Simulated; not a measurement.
# A workflow on C2H7Al (SMILES [CH3][AlH][CH3]), part 2 of 2

Earlier steps stand in the parts before.

### 6 CH4Al: a geometry optimisation at U-wB97X-V/def2-SVP (paw set gaussian, start density atoms) (run 5)

File input.yaml:

```yaml
basis:
  gaussian:
    orbitals: def2-SVP
crystal:
  periodic: [false, false, false]
  atoms:
    - {symbol: C, position_ang: [-1.219100, 0.923600, -0.783300]}
    - {symbol: Al, position_ang: [0.496800, 0.021800, -0.536400]}
    - {symbol: H, position_ang: [-2.054000, 0.233200, -0.621200]}
    - {symbol: H, position_ang: [-1.337000, 1.368500, -1.773800]}
    - {symbol: H, position_ang: [-1.340300, 1.723700, -0.043600]}
    - {symbol: H, position_ang: [1.605700, 0.078800, -1.681200]}
magnetization:
  spin_polarized: true
  initial_magnetization: 1
hamiltonian:
  xc: {name: wB97X-V}
relax: {}
```

Command:

```sh
$ dft run input.yaml --threads 1 --pin off --max-ram 3480MiB --events-out events.jsonl --progress --plain --runs-dir runs
```

Standard output:

```text
Warning: RAYON_NUM_THREADS=1 ignored (pool sized by the plan → 1); use --threads N
The last accepted step is kept in runs//last_step.txt (removed where the run ends without a failure and the disk answers)
[... 161 lines left out ...]
Total energy: -7693.23427076 eV, -282.7211447890 hartree
[... 6 lines left out ...]
Dipole moment:    -0.127735    -0.001004     0.031729 e Å
```

Run time: 2 min. Hardware: 1 thread of Arm Neoverse V1, shared host; peak memory 0.19 GiB.

The path in brief:

```csv
step,energy from the first frame kept (eV),largest force (eV/Å)
1,0.0000,0.4111
2,-0.0091,0.1212
3,-0.0102,0.0217
4,-0.0103,0.0086
5,-0.0107,0.0388
6,0.0088,0.5841
7,-0.0138,0.0419
8,-0.0154,0.0977
9,-0.0147,0.3000
10,-0.0181,0.0590
11,-0.0208,0.0924
12,-0.0190,0.3030
13,-0.0228,0.0260
14,-0.0236,0.0530
15,-0.0230,0.1435
16,-0.0241,0.0031
17,-0.0242,0.0156
18,-0.0236,0.0908
19,-0.0242,0.0004
```

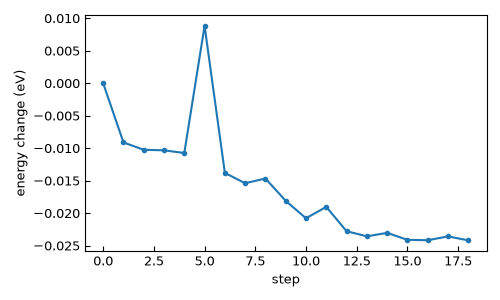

Energy along the run.

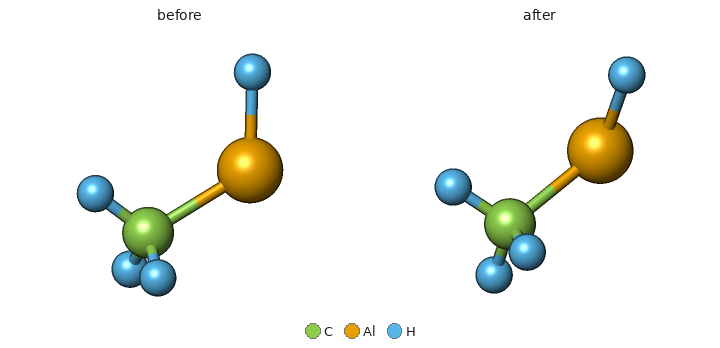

Before and after, at one scale.

After the run. Bond lengths: C1–Al2 1.972 Å, C1–H3 1.101 Å, C1–H4 1.106 Å, C1–H5 1.106 Å, Al2–H6 1.609 Å. Angles: C1–Al2–H6 117.5°, Al2–C1–H3 114.7°, Al2–C1–H4 109.5°, Al2–C1–H5 109.5°, H3–C1–H4 108.1°, H3–C1–H5 108.1°, H4–C1–H5 106.6°.

### 7 C2H6Al: a geometry optimisation at U-wB97X-V/def2-SVP (paw set gaussian, start density atoms) (run 6)

File in.yaml:

```yaml
crystal:
  periodic: [false, false, false]
  atoms:
    - {symbol: C, position_ang: [-1.219100, 0.923600, -0.783300]}
    - {symbol: Al, position_ang: [0.496800, 0.021800, -0.536400]}
    - {symbol: C, position_ang: [0.903900, -0.949000, 1.109700]}
    - {symbol: H, position_ang: [-2.054000, 0.233200, -0.621200]}
    - {symbol: H, position_ang: [-1.340300, 1.723700, -0.043600]}
    - {symbol: H, position_ang: [1.605700, 0.078800, -1.681200]}
    - {symbol: H, position_ang: [0.069000, -0.980000, 1.814000]}
    - {symbol: H, position_ang: [1.201900, -1.980900, 0.894300]}
    - {symbol: H, position_ang: [1.756300, -0.490900, 1.624500]}
basis:
  gaussian:
    orbitals: def2-SVP
magnetization:
  spin_polarized: true
  initial_magnetization: 1
hamiltonian:
  xc: {name: wB97X-V}
relax: {}
```

Command:

```sh
$ dft run in.yaml --threads 1 --pin off --max-ram 3480MiB --events-out events.jsonl --progress --plain --runs-dir runs
```

Standard output:

```text
Warning: RAYON_NUM_THREADS=1 ignored (pool sized by the plan → 1); use --threads N
The last accepted step is kept in runs//last_step.txt (removed where the run ends without a failure and the disk answers)
[... 132 lines left out ...]
Total energy: -8761.70658033 eV, -321.9867779291 hartree
[... 9 lines left out ...]
Dipole moment:    -0.134025    -0.019484     0.086887 e Å
```

Run time: 3.1 min. Hardware: 1 thread of Arm Neoverse V1, shared host; peak memory 0.3 GiB.

Step by step:

```csv
step,energy from the first frame kept (eV),largest force (eV/Å)
1,0.0000,1.6058
2,-0.1998,1.8364
3,-0.3126,0.9883
4,-0.3379,0.5990
5,-0.3752,0.3326
6,-0.4121,0.3996
7,-0.4511,0.3480
8,-0.4837,0.1789
9,-0.5026,0.1503
10,-0.5098,0.0128
11,-0.5105,0.0047
12,-0.5106,0.0129
13,-0.5106,0.0163
14,-0.5106,0.0061
15,-0.5107,0.0072
```

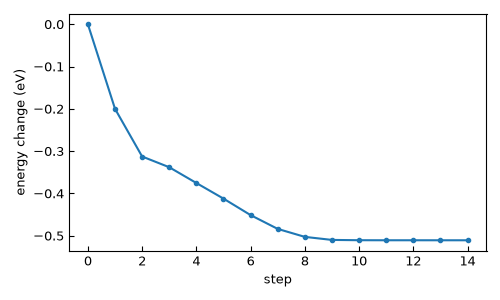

Energy along the run.

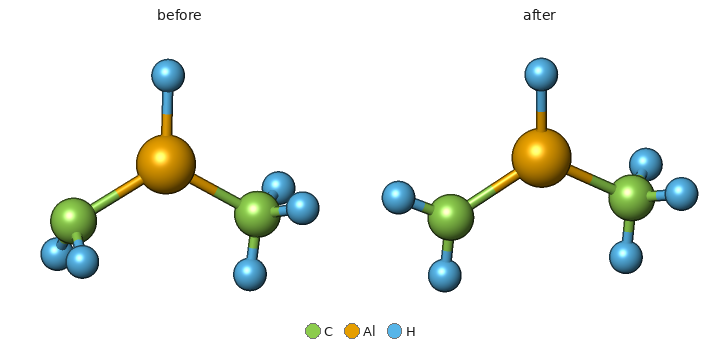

Before and after, at one scale.

After the run. Bond lengths: C1–Al2 1.936 Å, Al2–C3 1.960 Å, C1–H4 1.101 Å, C1–H5 1.101 Å, Al2–H6 1.592 Å, C3–H7 1.103 Å, C3–H8 1.106 Å, C3–H9 1.105 Å. Some angles: C1–Al2–C3 121.3°, C1–Al2–H6 118.3°, C3–Al2–H6 120.4°, Al2–C1–H4 124.4°, Al2–C1–H5 124.4°, Al2–C3–H7 113.4°, Al2–C3–H8 110.8°, Al2–C3–H9 111.3°, H4–C1–H5 111.2°, H7–C3–H8 107.4°.

### 8 C2H6Al: a geometry optimisation at U-wB97X-V/def2-SVP (paw set gaussian, start density atoms) (run 7)

File job.yaml:

```yaml
crystal:
  periodic: [false, false, false]
  atoms:
    - {symbol: C, position_ang: [-1.219100, 0.923600, -0.783300]}
    - {symbol: Al, position_ang: [0.496800, 0.021800, -0.536400]}
    - {symbol: C, position_ang: [0.903900, -0.949000, 1.109700]}
    - {symbol: H, position_ang: [-2.054000, 0.233200, -0.621200]}
    - {symbol: H, position_ang: [-1.337000, 1.368500, -1.773800]}
    - {symbol: H, position_ang: [-1.340300, 1.723700, -0.043600]}
    - {symbol: H, position_ang: [0.069000, -0.980000, 1.814000]}
    - {symbol: H, position_ang: [1.201900, -1.980900, 0.894300]}
    - {symbol: H, position_ang: [1.756300, -0.490900, 1.624500]}
basis:
  gaussian: {orbitals: def2-SVP}
total_charge: 0
magnetization: {spin_polarized: true, initial_magnetization: 1}
hamiltonian: {xc: {name: wB97X-V}}
relax: {}
```

Command:

```sh
$ dft run job.yaml --threads 1 --pin off --max-ram 3480MiB --events-out events.jsonl --progress --plain --runs-dir runs
```

Standard output:

```text
Warning: RAYON_NUM_THREADS=1 ignored (pool sized by the plan → 1); use --threads N
The last accepted step is kept in runs//last_step.txt (removed where the run ends without a failure and the disk answers)
[... 211 lines left out ...]
Total energy: -8762.32733314 eV, -322.0095901742 hartree
[... 9 lines left out ...]
Dipole moment:    -0.033359     0.022738     0.061489 e Å
```

Run time: 5.2 min. Hardware: 1 thread of Arm Neoverse V1, shared host; peak memory 0.3 GiB.

Step by step:

```csv
step,energy from the first frame kept (eV),largest force (eV/Å)
1,0.0000,0.4200
3,-0.0223,0.0240
5,-0.0225,0.0159
7,-0.0229,0.0296
9,-0.0232,0.0305
11,-0.0218,0.1924
13,-0.0241,0.0281
15,-0.0254,0.0819
17,-0.0271,0.1667
19,-0.0290,0.0210
21,-0.0297,0.0335
23,-0.0301,0.0167
25,-0.0302,0.0118
26,-0.0303,0.0008
```

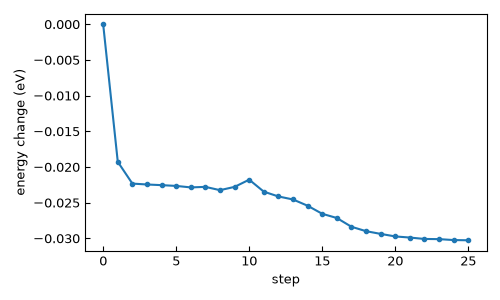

Energy along the run.

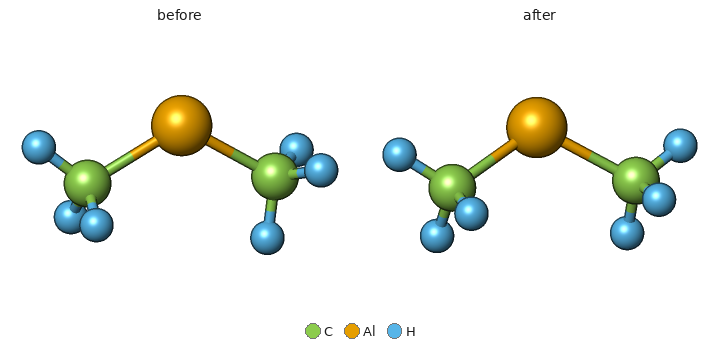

Before and after, at one scale.

After the run. Bond lengths: C1–Al2 1.978 Å, Al2–C3 1.978 Å, C1–H4 1.107 Å, C1–H5 1.102 Å, C1–H6 1.106 Å, C3–H7 1.106 Å, C3–H8 1.102 Å, C3–H9 1.107 Å. Some angles: C1–Al2–C3 117.2°, Al2–C1–H4 109.5°, Al2–C1–H5 114.6°, Al2–C1–H6 109.9°, Al2–C3–H7 109.9°, Al2–C3–H8 114.6°, Al2–C3–H9 109.6°, H4–C1–H5 107.7°, H4–C1–H6 106.7°, H5–C1–H6 108.0°.

### 9 Outcome

The summary covers parts 1 to 2.

```
                                                               quantity          value
                       run 1, wB97X-V/def2-SVP: total energy at the end  -322.65205 Eh
                                 run 1, wB97X-V/def2-SVP: dipole moment         0.66 D
                                doublet cation: total energy at the end  -322.30980 Eh
                                                   doublet cation: ⟨S²⟩          0.755
                                 doublet anion: total energy at the end  -322.63906 Eh
                                                    doublet anion: ⟨S²⟩          0.751
                                           CH3: total energy at the end   -39.78916 Eh
                                                     CH3: dipole moment         0.00 D
                                                              CH3: ⟨S²⟩          0.753
                                         CH4Al: total energy at the end  -282.72114 Eh
                                                   CH4Al: dipole moment         0.63 D
                                                            CH4Al: ⟨S²⟩          0.752
                                 C2H6Al, run 6: total energy at the end  -321.98678 Eh
                                           C2H6Al, run 6: dipole moment         0.77 D
                                                    C2H6Al, run 6: ⟨S²⟩          0.752
                                 C2H6Al, run 7: total energy at the end  -322.00959 Eh
                                           C2H6Al, run 7: dipole moment         0.35 D
                                                    C2H6Al, run 7: ⟨S²⟩          0.752
 adiabatic electron affinity (to the doublet anion, no zero-point term)      -0.354 eV
adiabatic ionisation energy (to the doublet cation, no zero-point term)       9.313 eV
```

The adiabatic electron affinity (to the doublet anion, no zero-point term) is −0.35 eV (−8.2 kcal/mol). A negative value puts this state of the anion above the relaxed parent: the electron is not bound at this level, and such a value depends on the basis. The adiabatic ionisation energy (to the doublet cation, no zero-point term) is 9.31 eV (215 kcal/mol). The optimisation (run 1, wB97X-V/def2-SVP) took 2 steps and changed the energy by -0.012 eV. Mulliken charges (run 1, wB97X-V/def2-SVP) run from -0.41 on C1 to +0.71 on Al2; they depend strongly on the basis. The optimisation (doublet cation) took 14 steps and changed the energy by -0.835 eV.
